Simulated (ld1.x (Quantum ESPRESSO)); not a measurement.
# Ho: pseudopotential generation

Holmium (Ho, Z = 67), core [Kr], reference valence 4d10 4f10 5s2 5p6 5d1 6s2 6p0, valence charge 31. Level asked for: TM potential, PBE, non-relativistic, made with ld1.x (Quantum ESPRESSO) 7.5.

Input:
```
 &input
   title='Ho', zed=67., rel=0, dft='PBE', iswitch=3,
   config='[Xe] 4f10 5d1 6s2 6p0',
   nld=4, rlderiv=2.05, eminld=-14.0, emaxld=5.0, deld=0.04
 /
 &inputp
   pseudotype=2, tm=.true., lloc=3,
   nlcc=.false.,
   file_pseudopw='Ho.UPF', file_wfcaegen='ae.wfc', file_wfcncgen='nc.wfc', file_beta='beta', file_chi='chi'
 /
4
5S  1  0   2.00   0.00  1.90  1.90  0.0
5P  2  1   6.00   0.00  1.90  1.90  0.0
4D  3  2  10.00   0.00  0.90  0.90  0.0
4F  4  3  10.00   0.00  1.15  1.15  0.0
 &test
   configts(1)='4d10 4f10 5s2 5p6 5d1 6s2 6p0'
 /
```

Hardware: 1 CPU thread, shared host.

Launched with:
```bash
ld1.x < Ho.in > Ho.out
```

The program's output:
```
     Program LD1 v.7.5
     --------------------------- All-electron run ----------------------------

     Ho

     atomic number is 67.00
     dft =PBE   lsd =0 sic =0 latt =0  beta=0.20 tr2=1.0E-14
     Exchange-correlation= PBE
                           (   1   4   3   4   0   0   0)
     mesh =1265 r(mesh) =  99.01857 a.u. xmin = -7.00 dx = 0.01250
     1 Ry =  13.60569312 eV

     n l     nl                  e(Ry)          e(Ha)          e(eV)
     1 0     1S 1( 2.00)     -3807.8308     -1903.9154    -51808.1770
     2 0     2S 1( 2.00)      -612.4856      -306.2428     -8333.2910
     2 1     2P 1( 6.00)      -584.1649      -292.0825     -7947.9688
     3 0     3S 1( 2.00)      -136.3412       -68.1706     -1855.0160
     3 1     3P 1( 6.00)      -123.5745       -61.7872     -1681.3163
     4 0     4S 1( 2.00)       -26.6552       -13.3276      -362.6619
     4 1     4P 1( 6.00)       -21.5584       -10.7792      -293.3167
     3 2     3D 1(10.00)       -99.7879       -49.8939     -1357.6830
     5 0     5S 1( 2.00)        -3.4357        -1.7178       -46.7448
     5 1     5P 1( 6.00)        -2.0645        -1.0322       -28.0889
     4 2     4D 1(10.00)       -12.4115        -6.2057      -168.8665
     4 3     4F 1(10.00)        -1.0469        -0.5234       -14.2436
     5 2     5D 1( 1.00)        -0.2223        -0.1111        -3.0241
     6 0     6S 1( 2.00)        -0.2877        -0.1438        -3.9137
     6 1     6P 1( 0.00)        -0.1067        -0.0534        -1.4522

     final scf error:  6.3E-15 reached in  33 iterations

     Etot =  -24136.722130 Ry,  -12068.361065 Ha, -328396.834302 eV

     Ekin =   24129.760923 Ry,   12064.880462 Ha,  328302.122253 eV
     Encl =  -57350.880058 Ry,  -28675.440029 Ha, -780298.474398 eV
     Eh   =    9601.552708 Ry,    4800.776354 Ha,  130635.779653 eV
     Exc  =    -517.155704 Ry,    -258.577852 Ha,   -7036.261811 eV

     normalization and overlap integrals

     s(1S/1S) =  1.000000  <r> =   0.0226  <r2> =    0.0007  r(max) =   0.0149
     s(2S/2S) =  1.000000  <r> =   0.0961  <r2> =    0.0108  r(max) =   0.0817
     s(2P/2P) =  1.000000  <r> =   0.0814  <r2> =    0.0080  r(max) =   0.0636
     s(3S/3S) =  1.000000  <r> =   0.2467  <r2> =    0.0694  r(max) =   0.2277
     s(3P/3P) =  1.000000  <r> =   0.2365  <r2> =    0.0647  r(max) =   0.2139
     s(4S/4S) =  1.000000  <r> =   0.5549  <r2> =    0.3472  r(max) =   0.5196
     s(4P/4P) =  1.000000  <r> =   0.5665  <r2> =    0.3648  r(max) =   0.5196
     s(3D/3D) =  1.000000  <r> =   0.2091  <r2> =    0.0512  r(max) =   0.1708
     s(5S/5S) =  1.000000  <r> =   1.3567  <r2> =    2.0709  r(max) =   1.2157
     s(5P/5P) =  1.000000  <r> =   1.5283  <r2> =    2.6559  r(max) =   1.3268
     s(4D/4D) =  1.000000  <r> =   0.5957  <r2> =    0.4114  r(max) =   0.5261
     s(4F/4F) =  1.000000  <r> =   0.7606  <r2> =    0.7509  r(max) =   0.5131
     s(5D/5D) =  1.000000  <r> =   2.6604  <r2> =    8.7856  r(max) =   1.8364
     s(6S/6S) =  1.000000  <r> =   4.1205  <r2> =   19.2932  r(max) =   3.5177
     s(6P/6P) =  1.000000  <r> =   5.5296  <r2> =   35.2666  r(max) =   4.5168

     ------------------------ End of All-electron run ------------------------

     --------------------- Generating NC pseudopotential ---------------------

      Generating local pot.: lloc=3, matching radius rcloc =   1.1500

      Wfc   5S  rcut= 1.907  Using Troullier-Martins method

      Wfc   5P  rcut= 1.907  Using Troullier-Martins method

      Wfc   4D  rcut= 0.901  Using Troullier-Martins method

       Warning: n=2, l=0 expected 1 nodes, found 3
       Setting wfc to zero for this iteration
       (This warning will only be printed once per wavefunction)

     ------------------- End of pseudopotential generation -------------------

     --------------------------- All-electron run ----------------------------

     Ho

     atomic number is 67.00
     dft =PBE   lsd =0 sic =0 latt =0  beta=0.20 tr2=1.0E-14
     Exchange-correlation= PBE
                           (   1   4   3   4   0   0   0)
     mesh =1265 r(mesh) =  99.01857 a.u. xmin = -7.00 dx = 0.01250
     1 Ry =  13.60569312 eV

     n l     nl                  e(Ry)          e(Ha)          e(eV)
     1 0     1S 1( 2.00)     -3807.8308     -1903.9154    -51808.1770
     2 0     2S 1( 2.00)      -612.4856      -306.2428     -8333.2910
     2 1     2P 1( 6.00)      -584.1649      -292.0825     -7947.9688
     3 0     3S 1( 2.00)      -136.3412       -68.1706     -1855.0160
     3 1     3P 1( 6.00)      -123.5745       -61.7872     -1681.3163
     4 0     4S 1( 2.00)       -26.6552       -13.3276      -362.6619
     4 1     4P 1( 6.00)       -21.5584       -10.7792      -293.3167
     3 2     3D 1(10.00)       -99.7879       -49.8939     -1357.6830
     5 0     5S 1( 2.00)        -3.4357        -1.7178       -46.7448
     5 1     5P 1( 6.00)        -2.0645        -1.0322       -28.0889
     4 2     4D 1(10.00)       -12.4115        -6.2057      -168.8665
     4 3     4F 1(10.00)        -1.0469        -0.5234       -14.2436
     5 2     5D 1( 1.00)        -0.2223        -0.1111        -3.0241
     6 0     6S 1( 2.00)        -0.2877        -0.1438        -3.9137
     6 1     6P 1( 0.00)        -0.1067        -0.0534        -1.4522

     final scf error:  6.3E-15 reached in  33 iterations

     Etot =  -24136.722130 Ry,  -12068.361065 Ha, -328396.834302 eV

     Ekin =   24129.760923 Ry,   12064.880462 Ha,  328302.122253 eV
     Encl =  -57350.880058 Ry,  -28675.440029 Ha, -780298.474398 eV
     Eh   =    9601.552708 Ry,    4800.776354 Ha,  130635.779653 eV
     Exc  =    -517.155704 Ry,    -258.577852 Ha,   -7036.261811 eV

     normalization and overlap integrals

     s(1S/1S) =  1.000000  <r> =   0.0226  <r2> =    0.0007  r(max) =   0.0149
     s(2S/2S) =  1.000000  <r> =   0.0961  <r2> =    0.0108  r(max) =   0.0817
     s(2P/2P) =  1.000000  <r> =   0.0814  <r2> =    0.0080  r(max) =   0.0636
     s(3S/3S) =  1.000000  <r> =   0.2467  <r2> =    0.0694  r(max) =   0.2277
     s(3P/3P) =  1.000000  <r> =   0.2365  <r2> =    0.0647  r(max) =   0.2139
     s(4S/4S) =  1.000000  <r> =   0.5549  <r2> =    0.3472  r(max) =   0.5196
     s(4P/4P) =  1.000000  <r> =   0.5665  <r2> =    0.3648  r(max) =   0.5196
     s(3D/3D) =  1.000000  <r> =   0.2091  <r2> =    0.0512  r(max) =   0.1708
     s(5S/5S) =  1.000000  <r> =   1.3567  <r2> =    2.0709  r(max) =   1.2157
     s(5P/5P) =  1.000000  <r> =   1.5283  <r2> =    2.6559  r(max) =   1.3268
     s(4D/4D) =  1.000000  <r> =   0.5957  <r2> =    0.4114  r(max) =   0.5261
     s(4F/4F) =  1.000000  <r> =   0.7606  <r2> =    0.7509  r(max) =   0.5131
     s(5D/5D) =  1.000000  <r> =   2.6604  <r2> =    8.7856  r(max) =   1.8364
     s(6S/6S) =  1.000000  <r> =   4.1205  <r2> =   19.2932  r(max) =   3.5177
     s(6P/6P) =  1.000000  <r> =   5.5296  <r2> =   35.2666  r(max) =   4.5168

     ------------------------ End of All-electron run ------------------------

     Computing logarithmic derivative in   2.04230

       Warning: n=3, l=2 expected 0 nodes, found 1
       Setting wfc to zero for this iteration
       (This warning will only be printed once per wavefunction)

       Warning: n=1, l=0 expected 0 nodes, found 2
       Setting wfc to zero for this iteration
       (This warning will only be printed once per wavefunction)

       Warning: n=2, l=1 expected 0 nodes, found 1
       Setting wfc to zero for this iteration
       (This warning will only be printed once per wavefunction)

 %%%%%%%%%%%%%%%%%%%%%%%%%%%%%%%%%%%%%%%%%%%%%%%%%%%%%%%%%%%%%%%%%%%%%%%%%%%%%%
     Error in routine run_pseudo (1):
     Errors in PS-KS equation
 %%%%%%%%%%%%%%%%%%%%%%%%%%%%%%%%%%%%%%%%%%%%%%%%%%%%%%%%%%%%%%%%%%%%%%%%%%%%%%

     stopping ...
```

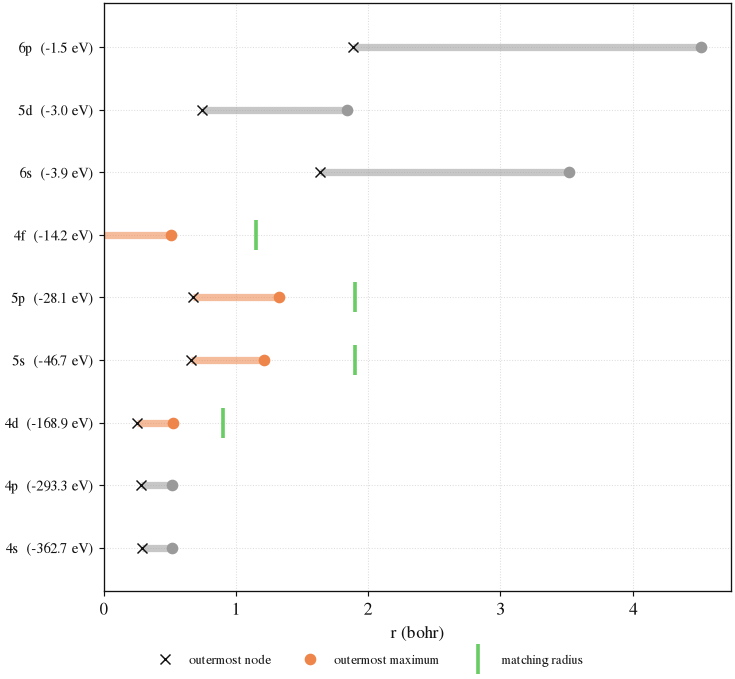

Figure 1. Outer shells of the all-electron reference atom: each bar runs from the outermost node (or the nucleus) to the outermost maximum of u(r); the tick is the radius chosen for the pseudo-wave. Shells without a tick have no pseudo-wave of their own. Levels, nodes and maxima are from ld1.x, non-relativistic.

- Radii against the shells: 4d: 0.90 bohr, outside the maximum; 5s: 1.90 bohr, outside the maximum; 5p: 1.90 bohr, outside the maximum; 4f: 1.15 bohr, outside the maximum.

What the run reported:

| quantity | value |
| --- | --- |
| outcome | ended with an error |
| wall time | 1.1 s |

What went wrong:

The generator stopped with the message “run_pseudo: Errors in PS-KS equation”. In words: the pseudo-atom solver did not find the valence states with the expected number of nodes, which is the usual sign of a ghost state.
